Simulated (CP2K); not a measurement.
**C4H10Zn (diethylzinc (DEZ)): BLYP-D3(BJ)/DZVP-MOLOPT-SR-GTH (core potential)**

Aim: the energy change on altering one bond length of C4H10Zn (diethylzinc (DEZ)) at BLYP-D3(BJ)/DZVP-MOLOPT-SR-GTH (core potential), from 2 runs. 

The calculation is run with CP2K 2026.2.

**1. The system as given**

C4H10Zn: 15 atoms, total charge 0, spin state singlet. As SMILES, `CC[Zn]CC`. Geometry: relaxed at PBE0-D4/def2-TZVP.

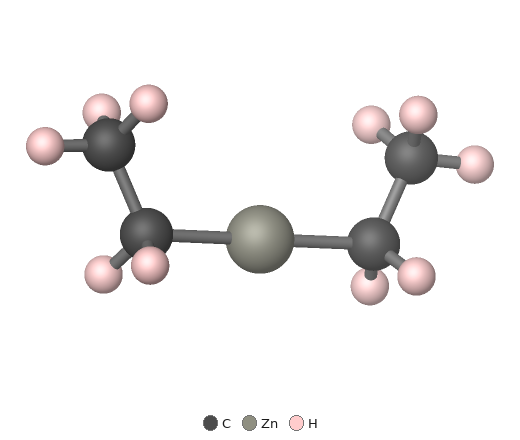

The structure, seen from a chosen angle (carbon dark grey, zinc grey, hydrogen pink).

**2. The energy at BLYP-D3(BJ)/DZVP-MOLOPT-SR-GTH (core potential)**

File molecule.xyz:

```xyz
15

C      0.235270     1.980200     1.807360
C      1.039000     0.686130     1.679060
Zn     0.521310    -0.479880     0.193880
C      0.000380    -1.642790    -1.292580
C     -1.157340    -1.131600    -2.150140
H     -0.830540     1.786550     1.957870
H      0.570280     2.589730     2.654020
H      0.320050     2.604740     0.913570
H      0.961770     0.105170     2.605510
H      2.104800     0.917890     1.568710
H     -0.247790    -2.627070    -0.878570
H      0.885570    -1.805020    -1.918630
H     -0.929610    -0.166540    -2.611560
H     -1.402420    -1.823120    -2.963990
H     -2.070730    -0.994400    -1.564490
```

File molecule.inp:

```
&GLOBAL
 PROJECT molecule
 RUN_TYPE ENERGY
 PRINT_LEVEL MEDIUM
&END GLOBAL

&FORCE_EVAL
 METHOD QS
 &DFT
  BASIS_SET_FILE_NAME BASIS_MOLOPT
  POTENTIAL_FILE_NAME GTH_POTENTIALS
  &QS
   METHOD GPW
   EPS_DEFAULT 1.0E-10
  &END QS
  &MGRID
   CUTOFF 400
   REL_CUTOFF 50
   NGRIDS 4
  &END MGRID
  &POISSON
   PERIODIC NONE
   POISSON_SOLVER MULTIPOLE
  &END POISSON
  &SCF
   SCF_GUESS ATOMIC
   EPS_SCF 1.0E-06
   MAX_SCF 40
   &OT
    MINIMIZER DIIS
    PRECONDITIONER FULL_ALL
   &END OT
   &OUTER_SCF
    EPS_SCF 1.0E-06
    MAX_SCF 8
   &END OUTER_SCF
  &END SCF
  &XC
   &XC_FUNCTIONAL BLYP
   &END XC_FUNCTIONAL
   &VDW_POTENTIAL
    POTENTIAL_TYPE PAIR_POTENTIAL
    &PAIR_POTENTIAL
     TYPE DFTD3(BJ)
     PARAMETER_FILE_NAME dftd3.dat
     REFERENCE_FUNCTIONAL BLYP
     R_CUTOFF 15
    &END PAIR_POTENTIAL
   &END VDW_POTENTIAL
  &END XC
  &PRINT
   &MOMENTS
    PERIODIC F
    REFERENCE COM
    MAX_MOMENT 1
   &END MOMENTS
   &MO_CUBES
    NLUMO 5
    NHOMO -1
    WRITE_CUBE F
   &END MO_CUBES
   &HIRSHFELD OFF
   &END HIRSHFELD
  &END PRINT
 &END DFT
 &SUBSYS
  &CELL
   ABC 11.2 12.2 12.6
   PERIODIC NONE
  &END CELL
  &TOPOLOGY
   COORD_FILE_NAME molecule.xyz
   COORD_FILE_FORMAT XYZ
   &CENTER_COORDINATES
   &END CENTER_COORDINATES
  &END TOPOLOGY
  &KIND C
   BASIS_SET DZVP-MOLOPT-SR-GTH-q4
   POTENTIAL GTH-BLYP-q4
  &END KIND
  &KIND Zn
   BASIS_SET DZVP-MOLOPT-SR-GTH-q12
   POTENTIAL GTH-BLYP-q12
  &END KIND
  &KIND H
   BASIS_SET DZVP-MOLOPT-SR-GTH-q1
   POTENTIAL GTH-BLYP-q1
  &END KIND
 &END SUBSYS
&END FORCE_EVAL
```

On the command line:

```bash
$ OMP_NUM_THREADS=1 cp2k.psmp -i molecule.inp > molecule.out 2>&1
```

Output:

```text
CP2K| version string:                                       CP2K version 2026.2
[...]
 GLOBAL| Method name                                                        CP2K
[...]
 GLOBAL| Run type                                                         ENERGY
[...]
 DFT| Spin restricted Kohn-Sham (RKS) calculation                            RKS
 DFT| Multiplicity                                                             1
[...]
 DFT| Charge                                                                   0
[...]
 FUNCTIONAL| BECKE88:
 FUNCTIONAL| LYP:
[...]
 QS| Method:                                                                 GPW
[...]
 QS| Density cutoff [a.u.]:                                                200.0
[...]
 QS| Relative density cutoff [a.u.]:                                        25.0
[...]
                             - Atoms:                                         15
[...]
                             - Spherical basis functions:                    127
[...]
 Number of electrons:                                                         38
[...]
     1 OT DIIS     0.15E+00    1.9     0.13424679       -85.5808521520 -8.56E+01
[...]
    28 OT DIIS     0.15E+00    2.1     0.00000088       -88.9361596582 -2.18E-10
  *** SCF run converged in    28 steps ***
[...]
  Overlap energy of the core charge distribution:               0.00000271406221
  Self energy of the core charge distribution:               -147.15898996756187
  Core Hamiltonian energy:                                     47.42096470998604
  Hartree energy:                                              30.27489627425913
  Exchange-correlation energy:                                -19.45163373620283
  Dispersion energy:                                           -0.02139965271856
  Total energy:                                               -88.93615965817585
[...]
                     Mulliken Population Analysis
 #  Atom  Element  Kind  Atomic population                           Net charge
       1     C        1          4.258324                             -0.258324
       2     C        1          4.186763                             -0.186763
       3     Zn       2         11.716076                              0.283924
       4     C        1          4.186699                             -0.186699
       5     C        1          4.257995                             -0.257995
       6     H        3          0.936765                              0.063235
       7     H        3          0.932995                              0.067005
       8     H        3          0.936714                              0.063286
       9     H        3          0.945357                              0.054643
      10     H        3          0.945349                              0.054651
      11     H        3          0.945007                              0.054993
      12     H        3          0.945318                              0.054682
[...]
  Dipole moment [Debye]
    X=  0.9164949E-01 Y= -0.8725427E-01 Z=  0.3553683E-01  Total=      0.1314375
[...]
 WARNING : did not converge in ot_eigensolver
 number of iterations          299  exceeded maximum
 current gradient / target gradient   7.9841676390917827E-005  /    1.0000000000000001E-005
[...]
 HOMO - LUMO gap [eV] :    4.833694
 ENERGY| Total FORCE_EVAL ( QS ) energy [hartree]            -88.936159658175853
[...]
```

Run time: 61 s. Hardware: 1 thread of Arm Neoverse V1, shared host; peak memory 1.3 GiB.

**3. The distorted shape, same level**

File qs.inp:

```
&GLOBAL
 PROJECT_NAME qs
 RUN_TYPE ENERGY
 PRINT_LEVEL MEDIUM
&END GLOBAL

&FORCE_EVAL
 METHOD Quickstep
 &DFT
  BASIS_SET_FILE_NAME BASIS_MOLOPT
  POTENTIAL_FILE_NAME GTH_POTENTIALS
  ! Quickstep
  &QS
   METHOD GPW
   EPS_DEFAULT 1.0E-10
  &END QS
  &MGRID
   CUTOFF 400
   REL_CUTOFF 50
   NGRIDS 4
  &END MGRID
  ! no periodic images
  &POISSON
   PERIODIC NONE
   POISSON_SOLVER MULTIPOLE
  &END POISSON
  ! self-consistent field
  &SCF
   SCF_GUESS ATOMIC
   EPS_SCF 1.0E-06
   MAX_SCF 40
   &OT
    MINIMIZER CG
    PRECONDITIONER FULL_ALL
   &END OT
   &OUTER_SCF
    EPS_SCF 1.0E-06
    MAX_SCF 8
   &END OUTER_SCF
  &END SCF
  &XC
   &XC_FUNCTIONAL BLYP
   &END XC_FUNCTIONAL
   &VDW_POTENTIAL
    POTENTIAL_TYPE PAIR_POTENTIAL
    &PAIR_POTENTIAL
     TYPE DFTD3(BJ)
     PARAMETER_FILE_NAME dftd3.dat
     REFERENCE_FUNCTIONAL BLYP
     R_CUTOFF 15
    &END PAIR_POTENTIAL
   &END VDW_POTENTIAL
  &END XC
  &PRINT
   &MOMENTS
    PERIODIC F
    REFERENCE COM
    MAX_MOMENT 1
   &END MOMENTS
   &MO_CUBES
    NLUMO 1
    NHOMO -1
    WRITE_CUBE F
   &END MO_CUBES
   &HIRSHFELD OFF
   &END HIRSHFELD
  &END PRINT
 &END DFT
 ! atoms, cell and kinds
 &SUBSYS
  ! vacuum box
  &CELL
   ABC 11.2 12.2 12.6
   PERIODIC NONE
  &END CELL
  &COORD
   C     -0.826954     2.174875     2.558617
   C     -0.023224     0.880805     2.430317
   Zn    -0.540914    -0.285205     0.945137
   C     -1.061844    -1.448115    -0.541323
   C     -2.219564    -0.936925    -1.398883
   H     -1.892764     1.981225     2.709127
   H     -0.491944     2.784405     3.405277
   H     -0.742174     2.799415     1.664827
   H     -0.100454     0.299845     3.356767
   H      1.042576     1.112565     2.319967
   H     -1.310014    -2.432395    -0.127313
   H      0.885570    -1.805020    -1.918630
   H     -1.991834     0.028135    -1.860303
   H     -2.464644    -1.628445    -2.212733
   H     -3.132954    -0.799725    -0.813233
  &END COORD
  &TOPOLOGY
   &CENTER_COORDINATES
   &END CENTER_COORDINATES
  &END TOPOLOGY
  &KIND C
   BASIS_SET DZVP-MOLOPT-SR-GTH-q4
   POTENTIAL GTH-BLYP-q4
  &END KIND
  &KIND Zn
   BASIS_SET DZVP-MOLOPT-SR-GTH-q12
   POTENTIAL GTH-BLYP-q12
  &END KIND
  &KIND H
   BASIS_SET DZVP-MOLOPT-SR-GTH-q1
   POTENTIAL GTH-BLYP-q1
  &END KIND
 &END SUBSYS
&END FORCE_EVAL
```

On the command line:

```bash
$ OMP_NUM_THREADS=1 cp2k.psmp -i qs.inp > qs.out 2>&1
```

Output:

```text
CP2K| version string:                                       CP2K version 2026.2
[...]
 GLOBAL| Method name                                                        CP2K
[...]
 GLOBAL| Run type                                                         ENERGY
[...]
 DFT| Spin restricted Kohn-Sham (RKS) calculation                            RKS
 DFT| Multiplicity                                                             1
[...]
 DFT| Charge                                                                   0
[...]
 FUNCTIONAL| BECKE88:
 FUNCTIONAL| LYP:
[...]
 QS| Method:                                                                 GPW
[...]
 QS| Density cutoff [a.u.]:                                                200.0
[...]
 QS| Relative density cutoff [a.u.]:                                        25.0
[...]
                             - Atoms:                                         15
[...]
                             - Spherical basis functions:                    127
[...]
 Number of electrons:                                                         38
[...]
     1 OT CG       0.15E+00    1.9     0.13942858       -85.2971997505 -8.53E+01
[...]
    32 OT CG       0.11E+00    2.1     0.00000067       -88.7588608357 -1.50E-10
  *** SCF run converged in    32 steps ***
[...]
  Overlap energy of the core charge distribution:               0.00000245652302
  Self energy of the core charge distribution:               -147.15898996756187
  Core Hamiltonian energy:                                     47.19135646343261
  Hartree energy:                                              30.53484324270986
  Exchange-correlation energy:                                -19.30416758897519
  Dispersion energy:                                           -0.02190544178485
  Total energy:                                               -88.75886083565642
[...]
                     Mulliken Population Analysis
 #  Atom  Element  Kind  Atomic population                           Net charge
       1     C        1          4.256877                             -0.256877
       2     C        1          4.181978                             -0.181978
       3     Zn       2         11.895614                              0.104386
       4     C        1          4.069347                             -0.069347
       5     C        1          4.251342                             -0.251342
       6     H        3          0.936228                              0.063772
       7     H        3          0.932641                              0.067359
       8     H        3          0.936252                              0.063748
       9     H        3          0.944553                              0.055447
      10     H        3          0.944257                              0.055743
      11     H        3          0.967964                              0.032036
      12     H        3          0.889240                              0.110760
[...]
  Dipole moment [Debye]
    X= -0.4366974E+00 Y=  0.2404709E-01 Z=  0.4529877E-01  Total=      0.4396986
[...]
 HOMO - LUMO gap [eV] :    2.343330
 ENERGY| Total FORCE_EVAL ( QS ) energy [hartree]            -88.758860835656421
[...]
```

It took 1.7 min on 1 thread of Arm Neoverse V1, shared host; peak memory 1.3 GiB.

**4. Summary of results**

Level: BLYP-D3(BJ)/DZVP-MOLOPT-SR-GTH (core potential).

| quantity | value |
| --- | --- |
| first shape: total energy | -88.93616 Eh |
| first shape: dipole moment | 0.13 D |
| first shape: HOMO energy | -5.20 eV |
| first shape: LUMO energy | -0.36 eV |
| first shape: HOMO–LUMO gap | 4.83 eV |
| first shape: dispersion energy | -56.18 kJ/mol |
| distorted shape: total energy | -88.75886 Eh |
| distorted shape: dipole moment | 0.44 D |
| distorted shape: HOMO energy | -4.73 eV |
| distorted shape: LUMO energy | -2.39 eV |
| distorted shape: HOMO–LUMO gap | 2.34 eV |
| distorted shape: dispersion energy | -57.51 kJ/mol |
| energy change with the C4–H12 bond stretched from 1.096 to 2.412 Å | 4.825 eV |

What this shows: One bond (distorted shape) is far stretched, which a spin-restricted single reference describes badly; a broken-symmetry solution may lie lower. With the C4–H12 bond stretched from 1.096 to 2.412 Å the energy rises by 4.82 eV (465 kJ/mol). The first shape isn't relaxed at this level, so the change isn't measured from a minimum. A restricted reference can't describe the breaking bond well at this length.
